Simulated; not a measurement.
## CH7NSi: molecular dynamics (part 1 of 2)

The run: molecular dynamics of CH7NSi. Method and program: RKS PBE0-D4/6-31G.

It belongs to a series of runs on one base structure; here: dynamics from the start. Figures and captions count atoms from 1; the log counts them from 0 in places.

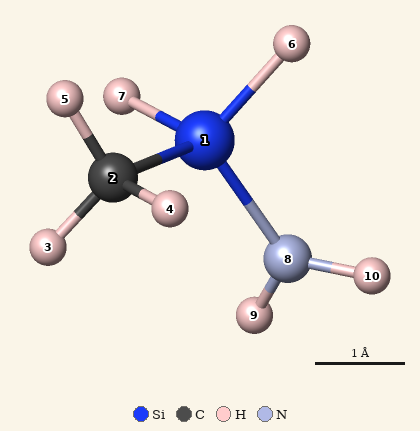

The structure as given in the input (ball-and-stick view, seen at a tilt; atoms are numbered from 1 in the order of the input). Bond lengths as drawn: C–H 1.09 to 1.10 Å, C–Si 1.91 Å, H–N 1.01 Å, H–Si 1.51 Å and N–Si 1.76 Å.

## Summary

```tsv
quantity	value
outcome	finished
mean temperature over the second half	246 K
trajectory	150 steps, 75 fs
ensemble	nve_milne
temperature in the input	500.0 K
time step	0.5 fs
potential energy (last step)	−10510.7405 eV
mean-field energy (last step)	−10510.6125 eV
largest force (length of the vector) (last step)	3.227 eV/Å
hardware	1 thread of Intel Xeon @ 2.50GHz (Skylake/Cascade Lake), 32 GiB of memory available, shared host
wall time	5.1 min
peak memory	0.12 GiB
```

So short a trajectory is not equilibrated.

## Input
```yaml
crystal:
  periodic: [false, false, false]
  atoms:
    - { symbol: Si, position_ang: [-0.135064, -0.01774, 0.020636] }
    - { symbol: C, position_ang: [0.088949, -0.011589, 1.912978] }
    - { symbol: H, position_ang: [-0.872525, -0.140616, 2.420476] }
    - { symbol: H, position_ang: [0.754055, -0.82162, 2.229108] }
    - { symbol: H, position_ang: [0.525052, 0.940051, 2.237414] }
    - { symbol: H, position_ang: [1.216379, 0.172503, -0.621624] }
    - { symbol: H, position_ang: [-1.039609, 1.13017, -0.354405] }
    - { symbol: "N", position_ang: [-0.830303, -1.488476, -0.662875] }
    - { symbol: H, position_ang: [-1.821953, -1.632251, -0.754871] }
    - { symbol: H, position_ang: [-0.267181, -2.259933, -0.979137] }
basis:
  gaussian: { orbitals: "6-31G" }
hamiltonian:
  xc: pbe0
  dispersion: d4
md:
  timestep: 0.5
  n_steps: 150
  ensemble: nve_milne
  temperature: 500.0
  initial_velocities: maxwell_boltzmann
  seed: 602910
```

Launch command:
```bash
dft run input.yaml --threads 1 --pin off --max-ram 2048MiB --backend cpu --events-out ev --progress --plain --runs-dir out
```

## The program's output
```
Engine: dft, x86_64-unknown-linux-gnu
Functional definition: PBE0
  parameter a = 0.25
  parameter kappa = 0.804
  parameter beta = 0.06672455060314922
  exchange = (1 - a)*pbe_x(kappa = kappa, mu = beta*pi^2/3) + a*exact_x
  correlation = pbe_c(beta = beta)
664 factors; integrals over basis functions are off by at most 1.7e-4 eV
mean field evaluation 1: about -10503.5985 eV, gradient 5.8e1 eV
mean field evaluation 2: about -10498.2364 eV, gradient 7.3e1 eV
mean field evaluation 4: about -10510.8106 eV, gradient 3.0e0 eV
mean field evaluation 8: about -10510.8289 eV, gradient 1.8e-2 eV
mean field -10510.82887489 eV, -386.2658366566 hartree, gradient 1.8e-5 eV, S^2 0.000000; 0 other end points of the search recorded, 0 dependent functions left out
the calculation of the forces begins
reference -10510.82889624 eV, -386.2658374412 hartree; 17, 17 occupied and 28, 28 virtual orbitals, 664 factors
md step     0: t =     0.00 fs  T =   500.0 K  F+E_penalty+E_count = -10510.95605099 eV  E_kin = 0.517040 eV  conserved = -10510.43901099 eV  (22 SCF iters)
these checks for a lower state are left out or cut short: starts, cluster_reference, orbital_swaps, neighbouring_geometries, increment
664 factors; integrals over basis functions are off by at most 1.8e-4 eV
mean field evaluation 16: about -10510.7972 eV, gradient 9.8e-3 eV
mean field -10510.79310554 eV, -386.2645221572 hartree, gradient 4.3e-5 eV, S^2 0.000000; 0 other end points of the search recorded, 0 dependent functions left out
the calculation of the forces begins
reference -10510.79312684 eV, -386.2645229397 hartree; 17, 17 occupied and 28, 28 virtual orbitals, 664 factors
md step     1: t =     0.50 fs  T =   465.7 K  F+E_penalty+E_count = -10510.92033363 eV  E_kin = 0.481570 eV  conserved = -10510.43876315 eV  (22 SCF iters, 3 dispersion substeps)
[... from here on the SCF iterations and repeated set-up lines of each step are left out, up to the last step ...]
md step     2: t =     1.00 fs  T =   376.1 K  F+E_penalty+E_count = -10510.82753476 eV  E_kin = 0.388923 eV  conserved = -10510.43861159 eV  (22 SCF iters, 3 dispersion substeps)
md step     3: t =     1.50 fs  T =   274.7 K  F+E_penalty+E_count = -10510.72366008 eV  E_kin = 0.284081 eV  conserved = -10510.43957957 eV  (22 SCF iters, 3 dispersion substeps)
md step     4: t =     2.00 fs  T =   220.6 K  F+E_penalty+E_count = -10510.66731937 eV  E_kin = 0.228075 eV  conserved = -10510.43924459 eV  (22 SCF iters, 3 dispersion substeps)
md step     5: t =     2.50 fs  T =   238.8 K  F+E_penalty+E_count = -10510.68618724 eV  E_kin = 0.246952 eV  conserved = -10510.43923496 eV  (22 SCF iters, 3 dispersion substeps)
md step     6: t =     3.00 fs  T =   305.2 K  F+E_penalty+E_count = -10510.75430999 eV  E_kin = 0.315604 eV  conserved = -10510.43870638 eV  (22 SCF iters, 3 dispersion substeps)
md step     7: t =     3.50 fs  T =   365.9 K  F+E_penalty+E_count = -10510.81744089 eV  E_kin = 0.378343 eV  conserved = -10510.43909768 eV  (23 SCF iters, 3 dispersion substeps)
md step     8: t =     4.00 fs  T =   384.6 K  F+E_penalty+E_count = -10510.83683506 eV  E_kin = 0.397657 eV  conserved = -10510.43917764 eV  (23 SCF iters, 3 dispersion substeps)
md step     9: t =     4.50 fs  T =   353.9 K  F+E_penalty+E_count = -10510.80414609 eV  E_kin = 0.365925 eV  conserved = -10510.43822135 eV  (23 SCF iters, 3 dispersion substeps)
md step    10: t =     5.00 fs  T =   285.4 K  F+E_penalty+E_count = -10510.73409798 eV  E_kin = 0.295084 eV  conserved = -10510.43901427 eV  (23 SCF iters, 3 dispersion substeps)
md step    11: t =     5.50 fs  T =   204.9 K  F+E_penalty+E_count = -10510.65101407 eV  E_kin = 0.211902 eV  conserved = -10510.43911231 eV  (23 SCF iters, 3 dispersion substeps)
md step    12: t =     6.00 fs  T =   136.0 K  F+E_penalty+E_count = -10510.57925650 eV  E_kin = 0.140651 eV  conserved = -10510.43860564 eV  (23 SCF iters, 3 dispersion substeps)
md step    13: t =     6.50 fs  T =    96.6 K  F+E_penalty+E_count = -10510.53870256 eV  E_kin = 0.099869 eV  conserved = -10510.43883355 eV  (23 SCF iters, 3 dispersion substeps)
md step    14: t =     7.00 fs  T =    97.1 K  F+E_penalty+E_count = -10510.53918718 eV  E_kin = 0.100360 eV  conserved = -10510.43882749 eV  (23 SCF iters, 3 dispersion substeps)
md step    15: t =     7.50 fs  T =   134.6 K  F+E_penalty+E_count = -10510.57830449 eV  E_kin = 0.139161 eV  conserved = -10510.43914309 eV  (23 SCF iters, 3 dispersion substeps)
md step    16: t =     8.00 fs  T =   196.3 K  F+E_penalty+E_count = -10510.64159683 eV  E_kin = 0.202970 eV  conserved = -10510.43862684 eV  (23 SCF iters, 3 dispersion substeps)
md step    17: t =     8.50 fs  T =   256.0 K  F+E_penalty+E_count = -10510.70328691 eV  E_kin = 0.264709 eV  conserved = -10510.43857747 eV  (23 SCF iters, 3 dispersion substeps)
md step    18: t =     9.00 fs  T =   284.6 K  F+E_penalty+E_count = -10510.73381709 eV  E_kin = 0.294295 eV  conserved = -10510.43952177 eV  (23 SCF iters, 3 dispersion substeps)
md step    19: t =     9.50 fs  T =   264.8 K  F+E_penalty+E_count = -10510.71242172 eV  E_kin = 0.273808 eV  conserved = -10510.43861367 eV  (23 SCF iters, 3 dispersion substeps)
md step    20: t =    10.00 fs  T =   198.5 K  F+E_penalty+E_count = -10510.64395564 eV  E_kin = 0.205226 eV  conserved = -10510.43872992 eV  (23 SCF iters, 3 dispersion substeps)
md step    21: t =    10.50 fs  T =   124.5 K  F+E_penalty+E_count = -10510.56831541 eV  E_kin = 0.128714 eV  conserved = -10510.43960178 eV  (23 SCF iters, 3 dispersion substeps)
md step    22: t =    11.00 fs  T =    95.8 K  F+E_penalty+E_count = -10510.53831918 eV  E_kin = 0.099094 eV  conserved = -10510.43922473 eV  (23 SCF iters, 3 dispersion substeps)
md step    23: t =    11.50 fs  T =   133.8 K  F+E_penalty+E_count = -10510.57760685 eV  E_kin = 0.138405 eV  conserved = -10510.43920208 eV  (23 SCF iters, 3 dispersion substeps)
md step    24: t =    12.00 fs  T =   212.6 K  F+E_penalty+E_count = -10510.65854903 eV  E_kin = 0.219802 eV  conserved = -10510.43874683 eV  (23 SCF iters, 3 dispersion substeps)
md step    25: t =    12.50 fs  T =   281.0 K  F+E_penalty+E_count = -10510.72976032 eV  E_kin = 0.290543 eV  conserved = -10510.43921724 eV  (23 SCF iters, 3 dispersion substeps)
md step    26: t =    13.00 fs  T =   309.3 K  F+E_penalty+E_count = -10510.75885003 eV  E_kin = 0.319862 eV  conserved = -10510.43898786 eV  (23 SCF iters, 3 dispersion substeps)
md step    27: t =    13.50 fs  T =   295.6 K  F+E_penalty+E_count = -10510.74389157 eV  E_kin = 0.305638 eV  conserved = -10510.43825350 eV  (23 SCF iters, 3 dispersion substeps)
md step    28: t =    14.00 fs  T =   254.8 K  F+E_penalty+E_count = -10510.70265116 eV  E_kin = 0.263487 eV  conserved = -10510.43916418 eV  (23 SCF iters, 3 dispersion substeps)
md step    29: t =    14.50 fs  T =   211.2 K  F+E_penalty+E_count = -10510.65743383 eV  E_kin = 0.218422 eV  conserved = -10510.43901160 eV  (23 SCF iters, 3 dispersion substeps)
md step    30: t =    15.00 fs  T =   181.8 K  F+E_penalty+E_count = -10510.62659377 eV  E_kin = 0.188033 eV  conserved = -10510.43856049 eV  (23 SCF iters, 3 dispersion substeps)
md step    31: t =    15.50 fs  T =   176.9 K  F+E_penalty+E_count = -10510.62181455 eV  E_kin = 0.182927 eV  conserved = -10510.43888797 eV  (23 SCF iters, 3 dispersion substeps)
md step    32: t =    16.00 fs  T =   200.0 K  F+E_penalty+E_count = -10510.64566876 eV  E_kin = 0.206783 eV  conserved = -10510.43888620 eV  (23 SCF iters, 3 dispersion substeps)
md step    33: t =    16.50 fs  T =   245.2 K  F+E_penalty+E_count = -10510.69255359 eV  E_kin = 0.253550 eV  conserved = -10510.43900349 eV  (23 SCF iters, 3 dispersion substeps)
md step    34: t =    17.00 fs  T =   301.1 K  F+E_penalty+E_count = -10510.74993216 eV  E_kin = 0.311353 eV  conserved = -10510.43857892 eV  (23 SCF iters, 3 dispersion substeps)
md step    35: t =    17.50 fs  T =   348.2 K  F+E_penalty+E_count = -10510.79885079 eV  E_kin = 0.360061 eV  conserved = -10510.43878964 eV  (23 SCF iters, 3 dispersion substeps)
md step    36: t =    18.00 fs  T =   367.0 K  F+E_penalty+E_count = -10510.81885473 eV  E_kin = 0.379502 eV  conserved = -10510.43935259 eV  (23 SCF iters, 3 dispersion substeps)
md step    37: t =    18.50 fs  T =   345.8 K  F+E_penalty+E_count = -10510.79606189 eV  E_kin = 0.357560 eV  conserved = -10510.43850145 eV  (22 SCF iters, 3 dispersion substeps)
md step    38: t =    19.00 fs  T =   287.5 K  F+E_penalty+E_count = -10510.73620071 eV  E_kin = 0.297296 eV  conserved = -10510.43890517 eV  (22 SCF iters, 3 dispersion substeps)
md step    39: t =    19.50 fs  T =   226.2 K  F+E_penalty+E_count = -10510.67336013 eV  E_kin = 0.233885 eV  conserved = -10510.43947516 eV  (22 SCF iters, 3 dispersion substeps)
md step    40: t =    20.00 fs  T =   207.5 K  F+E_penalty+E_count = -10510.65370552 eV  E_kin = 0.214605 eV  conserved = -10510.43910099 eV  (23 SCF iters, 3 dispersion substeps)
md step    41: t =    20.50 fs  T =   251.1 K  F+E_penalty+E_count = -10510.69874580 eV  E_kin = 0.259617 eV  conserved = -10510.43912834 eV  (22 SCF iters, 3 dispersion substeps)
md step    42: t =    21.00 fs  T =   330.7 K  F+E_penalty+E_count = -10510.78083850 eV  E_kin = 0.341996 eV  conserved = -10510.43884267 eV  (22 SCF iters, 3 dispersion substeps)
md step    43: t =    21.50 fs  T =   393.3 K  F+E_penalty+E_count = -10510.84594448 eV  E_kin = 0.406664 eV  conserved = -10510.43928081 eV  (22 SCF iters, 3 dispersion substeps)
md step    44: t =    22.00 fs  T =   404.2 K  F+E_penalty+E_count = -10510.85682785 eV  E_kin = 0.418025 eV  conserved = -10510.43880284 eV  (22 SCF iters, 3 dispersion substeps)
md step    45: t =    22.50 fs  T =   360.2 K  F+E_penalty+E_count = -10510.81086005 eV  E_kin = 0.372472 eV  conserved = -10510.43838790 eV  (22 SCF iters, 3 dispersion substeps)
md step    46: t =    23.00 fs  T =   283.4 K  F+E_penalty+E_count = -10510.73229392 eV  E_kin = 0.293069 eV  conserved = -10510.43922522 eV  (22 SCF iters, 3 dispersion substeps)
md step    47: t =    23.50 fs  T =   207.8 K  F+E_penalty+E_count = -10510.65372217 eV  E_kin = 0.214832 eV  conserved = -10510.43888985 eV  (22 SCF iters, 3 dispersion substeps)
md step    48: t =    24.00 fs  T =   157.8 K  F+E_penalty+E_count = -10510.60178379 eV  E_kin = 0.163137 eV  conserved = -10510.43864679 eV  (22 SCF iters, 3 dispersion substeps)
md step    49: t =    24.50 fs  T =   145.8 K  F+E_penalty+E_count = -10510.58973565 eV  E_kin = 0.150815 eV  conserved = -10510.43892041 eV  (22 SCF iters, 3 dispersion substeps)
md step    50: t =    25.00 fs  T =   170.7 K  F+E_penalty+E_count = -10510.61544991 eV  E_kin = 0.176542 eV  conserved = -10510.43890807 eV  (22 SCF iters, 3 dispersion substeps)
md step    51: t =    25.50 fs  T =   219.8 K  F+E_penalty+E_count = -10510.66627361 eV  E_kin = 0.227318 eV  conserved = -10510.43895522 eV  (22 SCF iters, 3 dispersion substeps)
md step    52: t =    26.00 fs  T =   276.0 K  F+E_penalty+E_count = -10510.72399087 eV  E_kin = 0.285441 eV  conserved = -10510.43854994 eV  (22 SCF iters, 3 dispersion substeps)
md step    53: t =    26.50 fs  T =   318.1 K  F+E_penalty+E_count = -10510.76783107 eV  E_kin = 0.328901 eV  conserved = -10510.43892960 eV  (22 SCF iters, 3 dispersion substeps)
md step    54: t =    27.00 fs  T =   328.3 K  F+E_penalty+E_count = -10510.77871629 eV  E_kin = 0.339492 eV  conserved = -10510.43922383 eV  (22 SCF iters, 3 dispersion substeps)
md step    55: t =    27.50 fs  T =   296.1 K  F+E_penalty+E_count = -10510.74464064 eV  E_kin = 0.306203 eV  conserved = -10510.43843736 eV  (22 SCF iters, 3 dispersion substeps)
md step    56: t =    28.00 fs  T =   224.7 K  F+E_penalty+E_count = -10510.67141721 eV  E_kin = 0.232387 eV  conserved = -10510.43902981 eV  (22 SCF iters, 3 dispersion substeps)
md step    57: t =    28.50 fs  T =   147.3 K  F+E_penalty+E_count = -10510.59173470 eV  E_kin = 0.152332 eV  conserved = -10510.43940275 eV  (22 SCF iters, 3 dispersion substeps)
md step    58: t =    29.00 fs  T =   111.5 K  F+E_penalty+E_count = -10510.55438665 eV  E_kin = 0.115320 eV  conserved = -10510.43906702 eV  (22 SCF iters, 3 dispersion substeps)
md step    59: t =    29.50 fs  T =   146.3 K  F+E_penalty+E_count = -10510.59039836 eV  E_kin = 0.151301 eV  conserved = -10510.43909762 eV  (23 SCF iters, 3 dispersion substeps)
md step    60: t =    30.00 fs  T =   234.6 K  F+E_penalty+E_count = -10510.68163642 eV  E_kin = 0.242643 eV  conserved = -10510.43899331 eV  (23 SCF iters, 3 dispersion substeps)
md step    61: t =    30.50 fs  T =   324.0 K  F+E_penalty+E_count = -10510.77443563 eV  E_kin = 0.335086 eV  conserved = -10510.43934999 eV  (22 SCF iters, 3 dispersion substeps)
md step    62: t =    31.00 fs  T =   370.7 K  F+E_penalty+E_count = -10510.82188917 eV  E_kin = 0.383289 eV  conserved = -10510.43860067 eV  (23 SCF iters, 3 dispersion substeps)
md step    63: t =    31.50 fs  T =   358.6 K  F+E_penalty+E_count = -10510.80937915 eV  E_kin = 0.370837 eV  conserved = -10510.43854262 eV  (23 SCF iters, 3 dispersion substeps)
md step    64: t =    32.00 fs  T =   303.3 K  F+E_penalty+E_count = -10510.75288219 eV  E_kin = 0.313597 eV  conserved = -10510.43928543 eV  (23 SCF iters, 3 dispersion substeps)
md step    65: t =    32.50 fs  T =   234.9 K  F+E_penalty+E_count = -10510.68159359 eV  E_kin = 0.242861 eV  conserved = -10510.43873235 eV  (23 SCF iters, 3 dispersion substeps)
md step    66: t =    33.00 fs  T =   178.4 K  F+E_penalty+E_count = -10510.62323737 eV  E_kin = 0.184514 eV  conserved = -10510.43872326 eV  (23 SCF iters, 3 dispersion substeps)
md step    67: t =    33.50 fs  T =   151.5 K  F+E_penalty+E_count = -10510.59564405 eV  E_kin = 0.156679 eV  conserved = -10510.43896464 eV  (23 SCF iters, 3 dispersion substeps)
md step    68: t =    34.00 fs  T =   159.9 K  F+E_penalty+E_count = -10510.60424901 eV  E_kin = 0.165345 eV  conserved = -10510.43890368 eV  (22 SCF iters, 3 dispersion substeps)
md step    69: t =    34.50 fs  T =   199.3 K  F+E_penalty+E_count = -10510.64497000 eV  E_kin = 0.206071 eV  conserved = -10510.43889941 eV  (23 SCF iters, 3 dispersion substeps)
md step    70: t =    35.00 fs  T =   258.3 K  F+E_penalty+E_count = -10510.70573476 eV  E_kin = 0.267154 eV  conserved = -10510.43858038 eV  (23 SCF iters, 3 dispersion substeps)
md step    71: t =    35.50 fs  T =   317.8 K  F+E_penalty+E_count = -10510.76773697 eV  E_kin = 0.328675 eV  conserved = -10510.43906179 eV  (22 SCF iters, 3 dispersion substeps)
md step    72: t =    36.00 fs  T =   357.6 K  F+E_penalty+E_count = -10510.80889258 eV  E_kin = 0.369831 eV  conserved = -10510.43906147 eV  (23 SCF iters, 3 dispersion substeps)
md step    73: t =    36.50 fs  T =   358.5 K  F+E_penalty+E_count = -10510.80909392 eV  E_kin = 0.370674 eV  conserved = -10510.43841944 eV  (22 SCF iters, 3 dispersion substeps)
md step    74: t =    37.00 fs  T =   311.9 K  F+E_penalty+E_count = -10510.76172036 eV  E_kin = 0.322565 eV  conserved = -10510.43915519 eV  (22 SCF iters, 3 dispersion substeps)
md step    75: t =    37.50 fs  T =   238.4 K  F+E_penalty+E_count = -10510.68580250 eV  E_kin = 0.246555 eV  conserved = -10510.43924745 eV  (22 SCF iters, 3 dispersion substeps)
md step    76: t =    38.00 fs  T =   179.0 K  F+E_penalty+E_count = -10510.62407983 eV  E_kin = 0.185097 eV  conserved = -10510.43898252 eV  (22 SCF iters, 3 dispersion substeps)
md step    77: t =    38.50 fs  T =   171.5 K  F+E_penalty+E_count = -10510.61641527 eV  E_kin = 0.177316 eV  conserved = -10510.43909883 eV  (22 SCF iters, 3 dispersion substeps)
md step    78: t =    39.00 fs  T =   216.9 K  F+E_penalty+E_count = -10510.66335964 eV  E_kin = 0.224246 eV  conserved = -10510.43911384 eV  (22 SCF iters, 3 dispersion substeps)
md step    79: t =    39.50 fs  T =   277.2 K  F+E_penalty+E_count = -10510.72602083 eV  E_kin = 0.286644 eV  conserved = -10510.43937731 eV  (21 SCF iters, 3 dispersion substeps)
md step    80: t =    40.00 fs  T =   312.0 K  F+E_penalty+E_count = -10510.76110511 eV  E_kin = 0.322624 eV  conserved = -10510.43848121 eV  (22 SCF iters, 3 dispersion substeps)
md step    81: t =    40.50 fs  T =   302.3 K  F+E_penalty+E_count = -10510.75127107 eV  E_kin = 0.312558 eV  conserved = -10510.43871278 eV  (23 SCF iters, 3 dispersion substeps)
md step    82: t =    41.00 fs  T =   260.3 K  F+E_penalty+E_count = -10510.70852675 eV  E_kin = 0.269220 eV  conserved = -10510.43930626 eV  (22 SCF iters, 3 dispersion substeps)
md step    83: t =    41.50 fs  T =   210.9 K  F+E_penalty+E_count = -10510.65670135 eV  E_kin = 0.218085 eV  conserved = -10510.43861679 eV  (22 SCF iters, 3 dispersion substeps)
md step    84: t =    42.00 fs  T =   171.1 K  F+E_penalty+E_count = -10510.61575534 eV  E_kin = 0.176955 eV  conserved = -10510.43880045 eV  (22 SCF iters, 3 dispersion substeps)
md step    85: t =    42.50 fs  T =   150.6 K  F+E_penalty+E_count = -10510.59470130 eV  E_kin = 0.155735 eV  conserved = -10510.43896585 eV  (22 SCF iters, 3 dispersion substeps)
md step    86: t =    43.00 fs  T =   149.6 K  F+E_penalty+E_count = -10510.59364262 eV  E_kin = 0.154741 eV  conserved = -10510.43890183 eV  (22 SCF iters, 3 dispersion substeps)
md step    87: t =    43.50 fs  T =   165.7 K  F+E_penalty+E_count = -10510.61019012 eV  E_kin = 0.171346 eV  conserved = -10510.43884450 eV  (22 SCF iters, 3 dispersion substeps)
md step    88: t =    44.00 fs  T =   195.3 K  F+E_penalty+E_count = -10510.64057582 eV  E_kin = 0.201999 eV  conserved = -10510.43857703 eV  (22 SCF iters, 3 dispersion substeps)
md step    89: t =    44.50 fs  T =   230.8 K  F+E_penalty+E_count = -10510.67789575 eV  E_kin = 0.238707 eV  conserved = -10510.43918879 eV  (22 SCF iters, 3 dispersion substeps)
md step    90: t =    45.00 fs  T =   262.7 K  F+E_penalty+E_count = -10510.71060930 eV  E_kin = 0.271680 eV  conserved = -10510.43892905 eV  (22 SCF iters, 3 dispersion substeps)
md step    91: t =    45.50 fs  T =   275.9 K  F+E_penalty+E_count = -10510.72373563 eV  E_kin = 0.285295 eV  conserved = -10510.43844073 eV  (22 SCF iters, 3 dispersion substeps)
md step    92: t =    46.00 fs  T =   260.7 K  F+E_penalty+E_count = -10510.70886196 eV  E_kin = 0.269570 eV  conserved = -10510.43929199 eV  (22 SCF iters, 3 dispersion substeps)
md step    93: t =    46.50 fs  T =   229.3 K  F+E_penalty+E_count = -10510.67621575 eV  E_kin = 0.237104 eV  conserved = -10510.43911149 eV  (22 SCF iters, 3 dispersion substeps)
md step    94: t =    47.00 fs  T =   209.6 K  F+E_penalty+E_count = -10510.65565656 eV  E_kin = 0.216710 eV  conserved = -10510.43894617 eV  (22 SCF iters, 3 dispersion substeps)
md step    95: t =    47.50 fs  T =   228.3 K  F+E_penalty+E_count = -10510.67512961 eV  E_kin = 0.236058 eV  conserved = -10510.43907129 eV  (22 SCF iters, 3 dispersion substeps)
md step    96: t =    48.00 fs  T =   281.3 K  F+E_penalty+E_count = -10510.73000325 eV  E_kin = 0.290840 eV  conserved = -10510.43916340 eV  (22 SCF iters, 3 dispersion substeps)
md step    97: t =    48.50 fs  T =   334.2 K  F+E_penalty+E_count = -10510.78486196 eV  E_kin = 0.345544 eV  conserved = -10510.43931805 eV  (22 SCF iters, 3 dispersion substeps)
md step    98: t =    49.00 fs  T =   354.3 K  F+E_penalty+E_count = -10510.80478102 eV  E_kin = 0.366384 eV  conserved = -10510.43839710 eV  (22 SCF iters, 3 dispersion substeps)
md step    99: t =    49.50 fs  T =   332.2 K  F+E_penalty+E_count = -10510.78245778 eV  E_kin = 0.343548 eV  conserved = -10510.43890974 eV  (22 SCF iters, 3 dispersion substeps)
md step   100: t =    50.00 fs  T =   289.2 K  F+E_penalty+E_count = -10510.73834255 eV  E_kin = 0.299053 eV  conserved = -10510.43928922 eV  (22 SCF iters, 3 dispersion substeps)
md step   101: t =    50.50 fs  T =   252.5 K  F+E_penalty+E_count = -10510.69968541 eV  E_kin = 0.261121 eV  conserved = -10510.43856423 eV  (23 SCF iters, 3 dispersion substeps)
```
